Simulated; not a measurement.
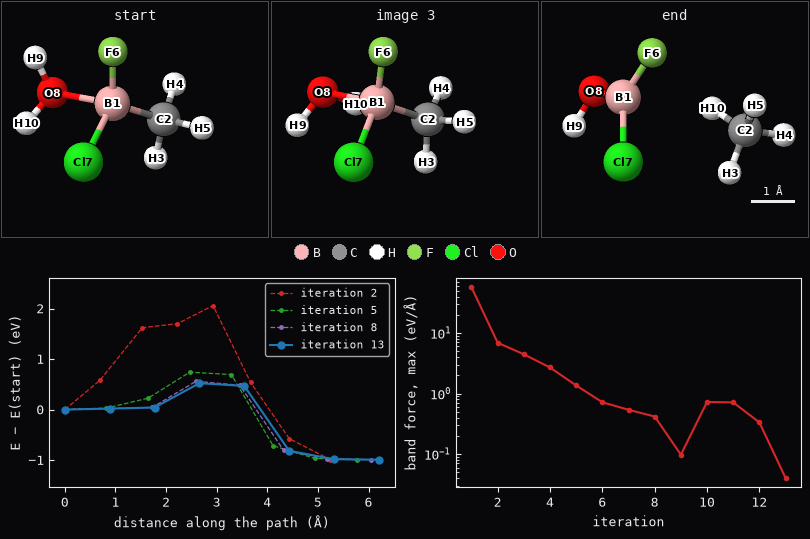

A search for the minimum-energy path of CH5BClFO by the nudged elastic band. Images are numbered from 0 (start) to 7 (end). The plot follows the band through its iterations. Style: ball-and-stick. Shown from a free direction.

Computed with RKS PBE-D4/def2-mTZVP. Settings: 6 movable images; no climbing image; force threshold 0.05 eV/Å; iteration limit 60; starting path through a guess of the saddle point.

### Did the band converge, and can the barrier be trusted?

The run is converged, with reservations. The band converged in 13 iterations. The largest component of the band force went from 57 to 0.04 eV/Å. No image climbed, so unless symmetry puts the highest image on the saddle point, the true maximum along this path can be higher. The first iteration put the highest image at 9.55 eV. Forward barrier 0.52 eV, backward barrier 1.51 eV, with image 3 at the top; the reaction energy is −0.99 eV.

Run time: a run of the PBE-D4/def2-mTZVP path search behind this (10 atoms in its input) took 1.8 min of wall time on 4 threads of Arm Neoverse V1, with a peak memory of 0.23 GiB. The host was shared, and the program was a development build.
